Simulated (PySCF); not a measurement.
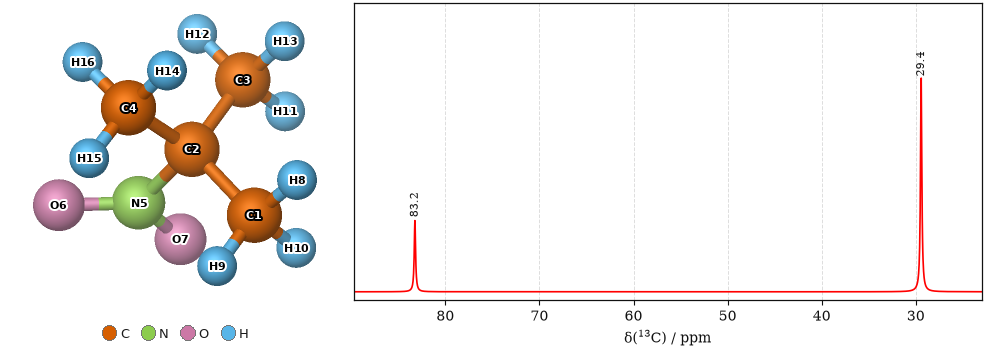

Spectrum and numbered structure of C₄H₉NO₂, SMILES CC(C)(C)[N+](=O)[O-]. GIAO shifts, ωB97X-D/pcSseg-1 in PySCF 2.14.0, at a PBE0-D3(BJ)/def2-SVP geometry (no frequency check), against TMS for ¹³C computed at the same level. Gas phase, fully decoupled, line heights follow the number of nuclei, widths are arbitrary (no quadrupolar broadening); values of one conformer, averaged over nuclei that symmetry, rotation about single bonds or inversion at nitrogen exchange, these motions taken as fast.

Assign the ¹³C signals to the numbered atoms.

| δ (ppm) | nuclei | atoms |
| --- | --- | --- |
| 83.2 | 1 | C2 |
| 29.4 | 3 | C1, C3, C4 |

Run time: the wB97X-D/pcSseg-1 NMR shielding run behind this (16 atoms in its input) needed 15 s (wall time) on one thread of Intel Xeon 6975P-C, with a peak memory of 0.99 GiB. The host was shared with other jobs, which can slow a run.
